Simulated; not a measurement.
# NaF (001) on TaC(001): work function and capacitance, part 2 of 6

How does NaF (001) on TaC(001) act as a gate dielectric or work-function layer?

Plane-wave DFT, PBE, built-in PAW.

So far, work function, upper face (eV): step 2 (the bare metal) 3.69.

### Step 3. Film on the metal, relaxed, 10 atoms, units 1

System of this step: 1 unit of NaF (001) on TaC(001). The cell holds 10 atoms: 4 Ta, 4 C, 1 Na and 1 F. Cell: a = 3.274 Å, b = 3.274 Å, c = 26.876 Å, α = 90.0°, β = 90.0°, γ = 90.0°. Regions: metal, 8 atoms (4 Ta and 4 C); film, 2 atoms (1 Na and 1 F). Vacuum lies along c.

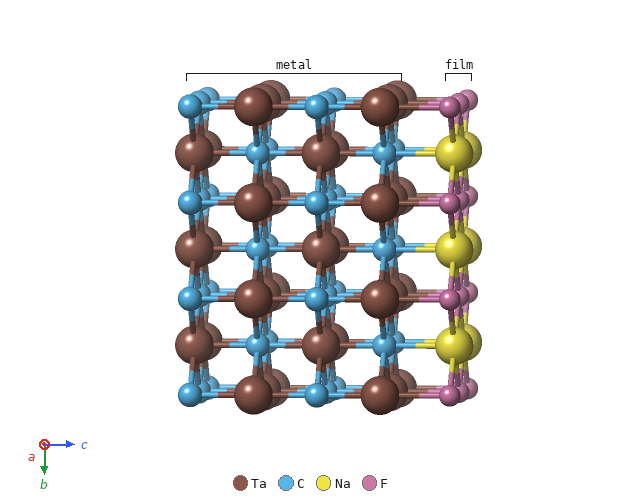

The cell of this step (tantalum brown, carbon blue, sodium yellow, fluorine pink). 2×3×1 cells are drawn. Some periodic images of atoms are drawn too.

The structure is relaxed first, because levels and dipoles at a surface follow the positions of the outer atoms.

input.yaml reads:

```yaml
crystal:
  lattice:
    - [3.2739044, 0.0, 0.0]
    - [0.0, 3.2739044, 0.0]
    - [0.0, 0.0, 26.8762579271]
  atoms:
    - { symbol: Ta, position: [0.5, 0.5, 0.3348680469] }
    - { symbol: C, position: [0.0, 0.0, 0.3348680469] }
    - { symbol: Ta, position: [0.0, 0.0, 0.4153946086] }
    - { symbol: C, position: [0.5, 0.5, 0.4153946086] }
    - { symbol: Ta, position: [0.5, 0.5, 0.4959211703] }
    - { symbol: C, position: [0.0, 0.0, 0.4959211703] }
    - { symbol: Ta, position: [0.0, 0.0, 0.576447732] }
    - { symbol: C, position: [0.5, 0.5, 0.576447732] }
    - { symbol: Na, position: [0.5, 0.5, 0.6651319531] }
    - { symbol: F, position: [0.0, 0.0, 0.6651319531] }
kpoints:
  mp_grid: { grid: [10, 10, 1] }
hamiltonian:
  xc: pbe
scf:
  occupations: { method: fermi_dirac, width: 0.1 }
  convergence: { dr2_threshold: 1.0e-09 }
efield:
  axis: 3
  dipole_correction: true
  ramp_position: 0.97
  ramp_width: 0.06
relax:
  f_tol: 0.005
  max_steps: 90
  constraints: [{ sites: [0, 1, 2, 3] }]
output:
  write_potential: true
  write_density: true
  volumetric_format: npy
```

On the command line:

```
dft run input.yaml --threads 4 --pin off --max-ram 12288MiB --backend cpu --events-out ev --progress --plain --runs-dir out
```

Numbers of over 12 decimals in the logs are rounded to 6 here.

The program printed:

```text
[...]
Crystal: 10 atoms, lattice volume = 288.072 Å³
Basis set: ecut = 420 eV, 5681 PW (Γ), exchange–correlation on 48×48×360 points (8 copies of the dense FFT grid, shifted against one another)
Bands: 52, of which v1, the nominal top of the filled ones, is band 42 counted from 1 (41 counted from 0)
Symmetry: 8 space group operations
[...]
k-points: 21 of 100
[...]
SCF iter   1: F=—  HF=-43032.004257 eV  |F-HF|=—  |Δ(HF+E_count)|=         —  Δρ=3.61e-3  dr2=1.19e0  ethr=1.77e-3  p=0.172 e·Å  D=1.08e-1 V/Å  ΔV_dip=-2.91 eV  dr2_dipole=1.04e0  V_vac-E_F(+/−)=0.74/3.65 eV  ⟨swp⟩=9.0  Hψ=5027  notcnv=0
[...]
SCF iter  11: F=-43031.962292 eV  HF=-43031.962292 eV  |F-HF|=4.15e-10  |Δ(HF+E_count)|=  9.17e-10  Δρ=2.34e-7  dr2=5.56e-10  ethr=1.19e-12  p=0.109 e·Å  D=6.86e-2 V/Å  ΔV_dip=-1.84 eV  dr2_dipole=4.74e-10  V_vac-E_F(+/−)=1.54/3.38 eV  ⟨swp⟩=9.6  Hψ=7233  notcnv=0
SCF 1 converged in 11 iterations: F = -43031.962292 eV  dr2 = 5.56e-10
[...]
relax step   1: F+E_penalty+E_count = -43031.96229221 eV  Δ(F+E_penalty+E_count) = +0.000e0 eV  max|allowed force component| = 1.736e0 eV/Å  Δτ_max = 0.0000 Å  (11 SCF iters, accepted)
[...]
SCF iter   1: F=—  HF=-43032.095050 eV  |F-HF|=—  |Δ(HF+E_count)|=         —  Δρ=5.58e-3  dr2=8.33e-1  ethr=8.43e-4  p=0.109 e·Å  D=6.86e-2 V/Å  ΔV_dip=-1.84 eV  dr2_dipole=4.59e-1  V_vac-E_F(+/−)=1.58/3.42 eV  ⟨swp⟩=1.4  Hψ=3729  notcnv=0  defer=3
[...]
eigensolver tolerance schedule calibrated: the retry pair's looser diagonalisation under-reported the residual by θ = 0.15 (0.26/decade); ethr = c·dr2/N_el runs at the constant in force after the calibration composes with the one it found (an armed cap, an earlier calibration), c = 1.4e-2
[...]
SCF iter   2: F=—  HF=-43032.052375 eV  |F-HF|=—  |Δ(HF+E_count)|=   4.27e-2  Δρ=2.95e-3  dr2=3.20e-2  ethr=1.42e-4  p=0.095 e·Å  D=5.96e-2 V/Å  ΔV_dip=-1.60 eV  dr2_dipole=4.44e-4  V_vac-E_F(+/−)=1.75/3.35 eV  ⟨swp⟩=3.4  Hψ=1931  notcnv=0  defer=3
[...]
SCF iter  12: F=-43032.043584 eV  HF=-43032.043584 eV  |F-HF|=3.27e-10  |Δ(HF+E_count)|=  1.60e-10  Δρ=1.35e-7  dr2=6.87e-11  ethr=1.00e-12  p=0.105 e·Å  D=6.61e-2 V/Å  ΔV_dip=-1.78 eV  dr2_dipole=7.92e-12  V_vac-E_F(+/−)=1.58/3.36 eV  ⟨swp⟩=9.3  Hψ=6805  notcnv=0
WARN: efield: at this solve's end the planar-averaged density reaches 1.62e-5 e/Å³ inside the ramp window [0.9328, 0.0672] (bound 1e-5 e/Å³); by the running means of the window's planes the mean density over a ramp is at most 1.58e-5 e/Å³, which is held to the bound (the quickstart, § The vacuum guard, A window that rings); the window's nearer edge stands 7.02 Å from this solve's nearest atom along the axis. Its work [...]
SCF 2 converged in 12 iterations: F = -43032.043584 eV  dr2 = 6.87e-11
[...]
relax step   2: F+E_penalty+E_count = -43032.04358443 eV  Δ(F+E_penalty+E_count) = -8.129e-2 eV  max|allowed force component| = 1.184e0 eV/Å  Δτ_max = 0.1695 Å  (12 SCF iters, accepted)
SCF iter   1: F=—  HF=-43032.123027 eV  |F-HF|=—  |Δ(HF+E_count)|=         —  Δρ=3.13e-3  dr2=1.53e-1  ethr=1.45e-3  p=0.105 e·Å  D=6.61e-2 V/Å  ΔV_dip=-1.78 eV  dr2_dipole=3.00e-2  V_vac-E_F(+/−)=1.54/3.32 eV  ⟨swp⟩=3.9  Hψ=2186  notcnv=0  defer=4
[...]
SCF iter  11: F=-43032.111457 eV  HF=-43032.111457 eV  |F-HF|=2.26e-10  |Δ(HF+E_count)|=  7.28e-12  Δρ=1.90e-7  dr2=3.82e-10  ethr=1.19e-12  p=0.105 e·Å  D=6.58e-2 V/Å  ΔV_dip=-1.77 eV  dr2_dipole=1.41e-10  V_vac-E_F(+/−)=1.58/3.35 eV  ⟨swp⟩=9.3  Hψ=7040  notcnv=0
[...]
SCF 3 converged in 11 iterations: F = -43032.111457 eV  dr2 = 3.82e-10
relax step   3: F+E_penalty+E_count = -43032.11145720 eV  Δ(F+E_penalty+E_count) = -6.787e-2 eV  max|allowed force component| = 3.289e-1 eV/Å  Δτ_max = 0.0551 Å  (11 SCF iters, accepted)
[...]
relax step   4: F+E_penalty+E_count = -43032.11648878 eV  Δ(F+E_penalty+E_count) = -5.032e-3 eV  max|allowed force component| = 1.686e-1 eV/Å  Δτ_max = 0.0218 Å  (10 SCF iters, accepted)
[...]
relax step   5: F+E_penalty+E_count = -43032.11860176 eV  Δ(F+E_penalty+E_count) = -2.113e-3 eV  max|allowed force component| = 4.221e-2 eV/Å  Δτ_max = 0.0189 Å  (9 SCF iters, accepted)
[...]
relax step   6: F+E_penalty+E_count = -43032.11911814 eV  Δ(F+E_penalty+E_count) = -5.164e-4 eV  max|allowed force component| = 1.996e-2 eV/Å  Δτ_max = 0.0191 Å  (8 SCF iters, accepted)
SCF iter   1: F=—  HF=-43032.119509 eV  |F-HF|=—  |Δ(HF+E_count)|=         —  Δρ=2.32e-4  dr2=5.85e-4  ethr=9.39e-6  p=0.113 e·Å  D=7.07e-2 V/Å  ΔV_dip=-1.90 eV  dr2_dipole=2.80e-4  V_vac-E_F(+/−)=1.43/3.33 eV  ⟨swp⟩=2.0  Hψ=1807  notcnv=0  defer=3
[...]
SCF iter   7: F=-43032.119237 eV  HF=-43032.119237 eV  |F-HF|=1.11e-9  |Δ(HF+E_count)|=   8.52e-9  Δρ=4.33e-7  dr2=7.38e-10  ethr=1.19e-12  p=0.114 e·Å  D=7.13e-2 V/Å  ΔV_dip=-1.92 eV  dr2_dipole=2.34e-10  V_vac-E_F(+/−)=1.41/3.33 eV  ⟨swp⟩=8.2  Hψ=8081  notcnv=0
SCF 7 converged in 7 iterations: F = -43032.119237 eV  dr2 = 7.38e-10
relax step   7: F+E_penalty+E_count = -43032.11923721 eV  Δ(F+E_penalty+E_count) = -1.191e-4 eV  max|allowed force component| = 2.345e-3 eV/Å  Δτ_max = 0.0077 Å  (7 SCF iters, accepted)
NSCF: frozen V_eff on 21 k-points
[...]
SCF converged after 7 iterations
Free energy (F): -43032.119237 eV
[...]
Internal energy: -43031.994003 eV  (E = F + TS)
E sigma→0 (E₀):  -43032.056620 eV
Entropy (-TS):   -0.125234 eV (-12.523 meV/atom)
Fermi energy:    5.302082 eV
Dipole field:    D = 0.071312 V/Å  (p = 0.113528 e·Å, saw-weighted, corrected)
Work function:   Φ+ = 1.4106 eV   Φ− = 3.3274 eV
[...]
--- Forces (eV/Å), atoms counted from 1 ---
  atom   1  Ta     0.00000000     0.00000000     2.41477304
  atom   2  C     -0.00000000     0.00000000    -1.75103418
  atom   3  Ta     0.00000000     0.00000000     1.04587669
  atom   4  C     -0.00000000     0.00000000    -1.71656855
  atom   5  Ta     0.00000000     0.00000000     0.00167702
  atom   6  C      0.00000000     0.00000000     0.00234468
  atom   7  Ta     0.00000000     0.00000000     0.00224564
  atom   8  C     -0.00000000     0.00000000     0.00022237
  atom   9  Na     0.00000000     0.00000000     0.00177567
  atom  10  F     -0.00000000     0.00000000    -0.00135234
  max |Σ_I F_I| component: 4.00e-5 eV/Å
--- Band table (eV; the first three rows and the last of 21) ---
  k-point 0: bands = [... 38 lower, 3.2140, 3.3922, 3.3922, 4.1150, 4.5061, 4.5061, 5.3497, 5.3912, ... 6 higher]
  k-point 1: bands = [... 38 lower, 3.0798, 3.3746, 3.6332, 3.7429, 4.0482, 4.8424, 4.9905, 5.2418, ... 6 higher]
  k-point 2: bands = [... 38 lower, 2.3222, 2.5292, 4.0580, 4.4463, 4.7887, 4.9836, 5.3573, 5.4812, ... 6 higher]
  k-point 20: bands = [... 38 lower, 3.2313, 3.2313, 3.4392, 3.5940, 5.4768, 5.4768, 7.4521, 7.6298, ... 6 higher]
--- Relaxed structure (7 steps of the walk, 7 accepted, 0 SCFs on fresh bases) ---
  F+E_penalty+E_count = -43032.11923721 eV   max|allowed force component| = 2.345e-3 eV/Å
  atoms:
    - { symbol: Ta, position: [0.5, 0.5, 0.334868] }
    - { symbol: C, position: [0.0, 0.0, 0.334868] }
    - { symbol: Ta, position: [0.0, 0.0, 0.415395] }
    - { symbol: C, position: [0.5, 0.5, 0.415395] }
    - { symbol: Ta, position: [0.5, 0.5, 0.496175] }
    - { symbol: C, position: [0, 0.0, 0.498351] }
    - { symbol: Ta, position: [0, 0.0, 0.575561] }
    - { symbol: C, position: [0.5, 0.5, 0.580148] }
    - { symbol: Na, position: [0.5, 0.5, 0.672505] }
    - { symbol: F, position: [0, 0.0, 0.670028] }
```

The job ended after 59 s (4 threads of Arm Neoverse V1, shared host; peak memory 0.74 GiB).

Relaxation path:

| step | energy less that of the first step (eV) | largest force component (eV/Å) |
| --- | --- | --- |
| 1 | 0.0000 | 1.7363 |
| 2 | -0.0813 | 1.1841 |
| 3 | -0.1492 | 0.3289 |
| 4 | -0.1542 | 0.1686 |
| 5 | -0.1563 | 0.0422 |
| 6 | -0.1568 | 0.0200 |
| 7 | -0.1569 | 0.0023 |

The run keeps the 8 symmetry operations that it works with, so distortions that break them were not tested.

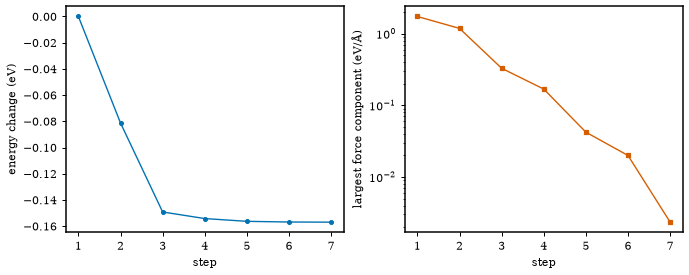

Energy and largest force along the relaxation.

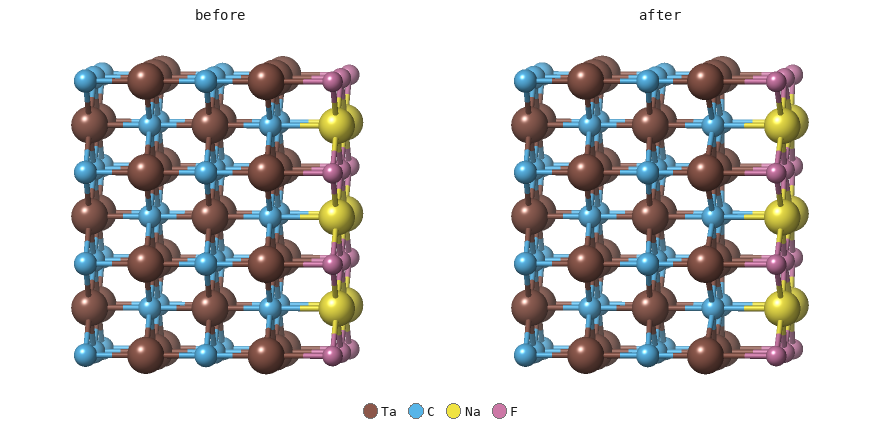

Before and after, at one scale.

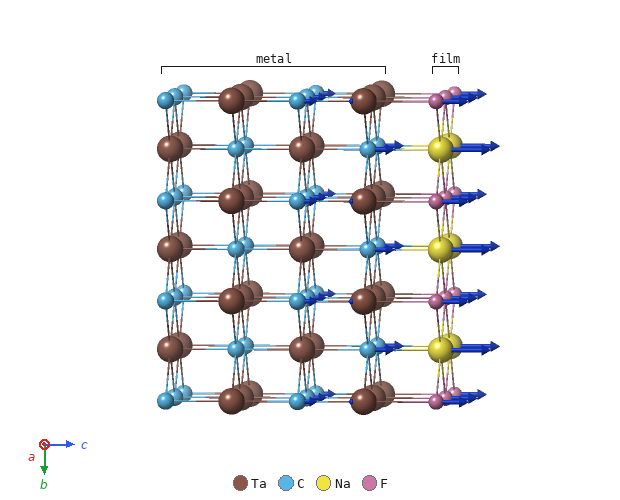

Displacements in the relaxation, exaggerated; the longest in the cell stands for 0.20 Å. 2×3×1 cells are drawn. Some periodic images of atoms are drawn too.

The atoms that moved most (Å):

| atom | dx | dy | dz | length |
| --- | --- | --- | --- | --- |
| Na9 | 0.000 | 0.000 | 0.198 | 0.198 |
| F10 | 0.000 | 0.000 | 0.132 | 0.132 |
| C8 | 0.000 | 0.000 | 0.099 | 0.099 |
| C6 | 0.000 | 0.000 | 0.065 | 0.065 |
| Ta7 | 0.000 | 0.000 | -0.024 | 0.024 |
| Ta5 | 0.000 | 0.000 | 0.007 | 0.007 |

This step gave:

| Item | Value |
| --- | --- |
| energy at zero smearing | -43032.0566 eV |
| work function, upper face | 1.411 eV |
| work function, lower face | 3.327 eV |
| dipole along the normal | 0.1135 e·Å |
| step between the vacuum levels | -1.917 eV |

Running mean over 2.164 and then 2.315 Å of the planar mean; the ramp of the sawtooth is left out. Electron's electrostatic potential energy less the Fermi level against z:

| z (Å) | electron's electrostatic potential energy less the Fermi level (eV) |
| --- | --- |
| 4 | 3.32 |
| 5 | 3.30 |
| 6 | 3.06 |
| 7 | 0.772 |
| 8 | -4.92 |
| 9 | -10.1 |
| 10 | -11.7 |
| 11 | -11.8 |
| 12 | -11.8 |
| 13 | -11.9 |
| 14 | -11.9 |
| 15 | -11.5 |
| 16 | -8.87 |
| 17 | -5.83 |
| 18 | -4.11 |
| 19 | -2.09 |
| 20 | 0.338 |
| 21 | 1.28 |
| 22 | 1.37 |
| 23 | 1.40 |

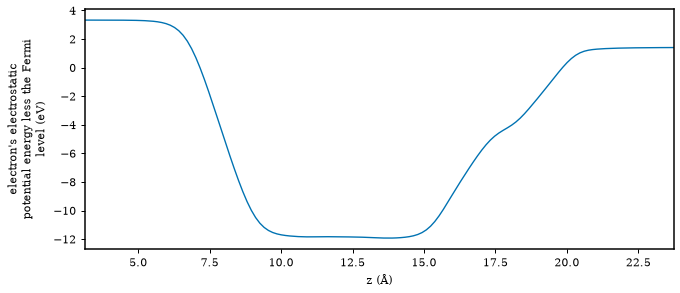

Electron's electrostatic potential energy less the Fermi level, plotted against z.

The relaxation took 7 steps and lowered the energy by 0.16 eV; the largest force on the free atoms ends at 0.0023 eV/Å.

The work function is now 1.41 eV, -2.28 eV from the bare metal.

### Step 4. Single point, 10 atoms, units 1, field 0.1 V/Å

A sawtooth potential applies the field, turning back in the middle of the vacuum. With the dipole correction the typed value is the field outside the slab. The induced dipole is small, so the SCF threshold is tight.

input.yaml reads:

```yaml
crystal:
  lattice:
    - [3.2739044, 0.0, 0.0]
    - [0.0, 3.2739044, 0.0]
    - [0.0, 0.0, 26.8762579271]
  atoms:
    - { symbol: Ta, position: [0.5, 0.5, 0.3348680469] }
    - { symbol: C, position: [0.0, 0.0, 0.3348680469] }
    - { symbol: Ta, position: [0.0, 0.0, 0.4153946086] }
    - { symbol: C, position: [0.5, 0.5, 0.4153946086] }
    - { symbol: Ta, position: [0.5, 0.5, 0.4961748983] }
    - { symbol: C, position: [0.0, 0.0, 0.4983514055] }
    - { symbol: Ta, position: [0.0, 0.0, 0.5755614873] }
    - { symbol: C, position: [0.5, 0.5, 0.5801479444] }
    - { symbol: Na, position: [0.5, 0.5, 0.6725052233] }
    - { symbol: F, position: [0.0, 0.0, 0.6700284988] }
kpoints:
  mp_grid: { grid: [10, 10, 1] }
hamiltonian:
  xc: pbe
scf:
  occupations: { method: fermi_dirac, width: 0.1 }
  convergence: { dr2_threshold: 1.0e-10 }
efield:
  axis: 3
  dipole_correction: true
  ramp_position: 0.97
  ramp_width: 0.06
  amplitude: 0.1
output:
  write_potential: true
  write_density: true
  volumetric_format: npy
```

The program printed:

```text
[...]
Crystal: 10 atoms, lattice volume = 288.072 Å³
Basis set: ecut = 420 eV, 5681 PW (Γ)
Bands: 52, of which v1, the nominal top of the filled ones, is band 42 counted from 1 (41 counted from 0)
Symmetry: 8 space group operations
[...]
k-points: 21 of 100
[...]
SCF iter   1: F=—  HF=-43042.531780 eV  |F-HF|=—  |Δ(HF+E_count)|=         —  Δρ=9.49e-2  dr2=4.51e1  ethr=3.10e-3  p=0.073 e·Å  D=4.57e-2 V/Å  ΔV_dip=-1.23 eV  dr2_dipole=9.69e-1  V_vac-E_F(+/−)=7.43/6.20 eV  ⟨swp⟩=10.0  Hψ=5195  notcnv=0  defer=1
[...]
SCF iter  16: F=-43032.134811 eV  HF=-43032.134811 eV  |F-HF|=1.60e-10  |Δ(HF+E_count)|=  1.60e-10  Δρ=7.63e-8  dr2=3.75e-11  ethr=1.00e-12  p=0.193 e·Å  D=1.21e-1 V/Å  ΔV_dip=-3.26 eV  dr2_dipole=6.53e-12  V_vac-E_F(+/−)=1.90/2.70 eV  ⟨swp⟩=13.2  Hψ=4521  notcnv=0
SCF 1 converged in 16 iterations: F = -43032.134811 eV  dr2 = 3.75e-11
[...]
SCF converged after 16 iterations
Free energy (F): -43032.134811 eV
[...]
Internal energy: -43032.009924 eV  (E = F + TS)
E sigma→0 (E₀):  -43032.072368 eV
Entropy (-TS):   -0.124887 eV (-12.489 meV/atom)
Fermi energy:    5.318840 eV
Dipole field:    D = 0.121179 V/Å  (p = 0.192915 e·Å, saw-weighted, corrected)
Work function:   not extracted (applied field tilts the vacuum); planar V_es + V_field profile in the machine report
[...]
--- Band table (eV; the first three rows and the last of 21) ---
  k-point 0: bands = [... 38 lower, 3.2310, 3.4090, 3.4090, 4.1321, 4.5222, 4.5222, 5.3943, 5.4075, ... 6 higher]
  k-point 1: bands = [... 38 lower, 3.0964, 3.3905, 3.6496, 3.7594, 4.0647, 4.8582, 5.0073, 5.2648, ... 6 higher]
  k-point 2: bands = [... 38 lower, 2.3388, 2.5457, 4.0747, 4.4631, 4.8026, 5.0006, 5.3723, 5.5010, ... 6 higher]
  k-point 20: bands = [... 38 lower, 3.2466, 3.2466, 3.4554, 3.6084, 5.4931, 5.4931, 7.4654, 7.6462, ... 6 higher]
```

The job ended after 19 s (4 threads; peak memory 0.79 GiB).

In the SCF lines HF is the Harris–Foulkes energy and dr2 the Hartree energy of the density residual, in eV; the loop may stop once dr2 is under the threshold and the program's other checks hold. Hψ counts applications of the Hamiltonian.

Numbers from this step:

```yaml
energy_at_zero_smearing: -43032.0724 eV
dipole_along_the_normal: 0.1929 e·Å
```

The dipole is 0.193 e·Å.

### Step 5. Atoms held, 10 atoms, units 1, field -0.1 V/Å

Edit input.yaml of step 4 so:

```diff
@@ -28,3 +28,3 @@
   ramp_width: 0.06
-  amplitude: 0.1
+  amplitude: -0.1
 output:
```

The program printed:

```text
[...]
Crystal: 10 atoms, lattice volume = 288.072 Å³
Basis set: ecut = 420 eV, 5681 PW (Γ)
Bands: 52, of which v1, the nominal top of the filled ones, is band 42 counted from 1 (41 counted from 0)
Symmetry: 8 space group operations
[...]
k-points: 21 of 100
[...]
SCF iter   1: F=—  HF=-43042.537972 eV  |F-HF|=—  |Δ(HF+E_count)|=         —  Δρ=9.49e-2  dr2=4.51e1  ethr=3.10e-3  p=-0.073 e·Å  D=-4.57e-2 V/Å  ΔV_dip=1.23 eV  dr2_dipole=8.49e-1  V_vac-E_F(+/−)=6.21/7.46 eV  ⟨swp⟩=10.0  Hψ=5219  notcnv=0  defer=1
[...]
SCF iter  22: F=-43032.112491 eV  HF=-43032.112491 eV  |F-HF|=8.00e-11  |Δ(HF+E_count)|=  1.89e-10  Δρ=1.11e-7  dr2=8.26e-11  ethr=1.00e-12  p=0.025 e·Å  D=1.60e-2 V/Å  ΔV_dip=-0.43 eV  dr2_dipole=2.23e-12  V_vac-E_F(+/−)=1.01/3.91 eV  ⟨swp⟩=11.3  Hψ=5218  notcnv=0
[...]
SCF 1 converged in 22 iterations: F = -43032.112491 eV  dr2 = 8.26e-11
[...]
SCF converged after 22 iterations
Free energy (F): -43032.112491 eV
[...]
Internal energy: -43031.986768 eV  (E = F + TS)
E sigma→0 (E₀):  -43032.049629 eV
Entropy (-TS):   -0.125723 eV (-12.572 meV/atom)
Fermi energy:    5.247170 eV
Dipole field:    D = 0.015966 V/Å  (p = 0.025418 e·Å, saw-weighted, corrected)
Work function:   not extracted (applied field tilts the vacuum); planar V_es + V_field profile in the machine report
[...]
Vacuum region:   at the solve's end the planar-averaged density reaches 2.58e-5 e/Å³ inside the ramp window [0.9328, 0.0672] (bound 1e-5 e/Å³); by the running means of the window's planes the mean density over a ramp is at most 2.54e-5 e/Å³, which is held to the bound (the quickstart, § The vacuum guard, A window that rings)
[...]
--- Band table (eV; the first three rows and the last of 21) ---
  k-point 0: bands = [... 38 lower, 3.1588, 3.3373, 3.3373, 4.0597, 4.4524, 4.4524, 5.2618, 5.3370, ... 6 higher]
  k-point 1: bands = [... 38 lower, 3.0250, 3.3208, 3.5790, 3.6884, 3.9939, 4.7887, 4.9356, 5.1821, ... 6 higher]
  k-point 2: bands = [... 38 lower, 2.2675, 2.4749, 4.0032, 4.3914, 4.7375, 4.9285, 5.3045, 5.4256, ... 6 higher]
  k-point 20: bands = [... 38 lower, 3.1783, 3.1783, 3.3864, 3.5418, 5.4226, 5.4226, 7.4010, 7.5757, ... 6 higher]
```

The job ended after 23 s (4 threads; peak memory 0.79 GiB; 87 s of CPU time).

Numbers from this step:

- energy at zero smearing: -43032.0496 eV
- dipole along the normal: 0.02542 e·Å

The dipole is 0.0254 e·Å.

(Continued in part 3 of 6.)

[Logs are printed without paths, hosts, clocks, repeated set-up lines and the standing remarks that a program may print on its own settings, such as how far it seeks lower states.]

[Hosts, paths, dates, database ids (printed as entryN), source tags and the programs' standing remarks are cut or masked in the printed files.]

[Maps of the electrostatic potential energy from the program leave out the sawtooth potential of an applied field or a dipole correction, so their vacuum need not be flat; planar profiles and work functions include it.]
